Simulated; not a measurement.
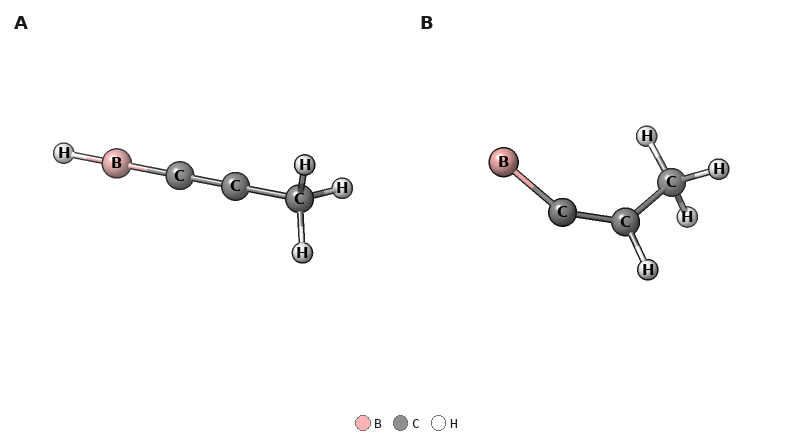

2 stationary structures of one formula. The species has charge +1 and is a spin singlet. Geometries: PBE0-D4/def2-TZVP. Electronic energies: PBE0-D4/def2-TZVP, without zero-point energy. No frequency run is at hand to confirm each as a minimum. Each is one conformer, not always the lowest.

Rank them by energy, lowest first.

A is lowest; B lies 93.4 kcal/mol above it (Cs).

Give E(B) − E(A) in kcal/mol at these levels too: RHF-CCSD(T) (frozen core)/def2-TZVPP; PBE-D4/def2-TZVPP; PBE0-D4/def2-TZVPP; B3LYP-D4/def2-TZVPP; ωB97M-V/def2-TZVPP; PBE0-D4/def2-TZVP; r2SCAN-D4/def2-TZVPP.

```tsv
level	E(B) − E(A) (kcal/mol)
RHF-CCSD(T) (frozen core)/def2-TZVPP	+83.3
PBE-D4/def2-TZVPP	+89.1
PBE0-D4/def2-TZVPP	+93.4
B3LYP-D4/def2-TZVPP	+93.5
ωB97M-V/def2-TZVPP	+93.0
PBE0-D4/def2-TZVP	+93.4
r2SCAN-D4/def2-TZVPP	+93.0
```

Time and hardware: 14 timed runs behind this (inputs of 8 atoms) took 1.6 to 43 s of wall time each (median 3.6 s), on 2 threads of Arm Neoverse V1. The hosts were shared, so the times are rough. The program was a development build.
